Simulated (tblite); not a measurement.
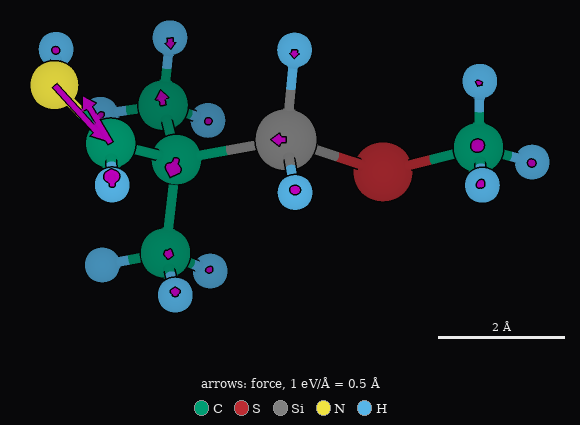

Starting geometry of C5H13NSSi with the computed forces as purple arrows. Style: ball-and-stick. Shown face on.

All numbers below come from GFN2-xTB geometry optimisation, gas phase (tblite 0.8.0). 

What follows when this structure is relaxed?

Answer. It isn't relaxed: the largest force vector, on the N atom, is 2.44 eV/Å. The final displacements have little in common with the starting forces (cosine between the two patterns 0.17). Over 87 geometry steps the energy falls by 18.7 kJ/mol. The atom that moves furthest after the best rigid fit is an H atom (0.49 Å). By element the largest moves are H 0.49 Å, N 0.30 Å, C 0.16 Å, S 0.12 Å, Si 0.07 Å. Near-neighbour distances that change, for instance: C–Si 1.955 → 1.914 Å, C–C 1.532 → 1.495 Å, C–N 1.291 → 1.255 Å, C–H 1.114 → 1.088 Å. Bond angles that change, for instance: C–C–C 105.5° → 109.8°, C–C–N 126.0° → 130.0°, C–S–Si 102.7° → 99.0°. The run took 0.84 s on 1 thread of Arm Neoverse V1, with other jobs on the host.
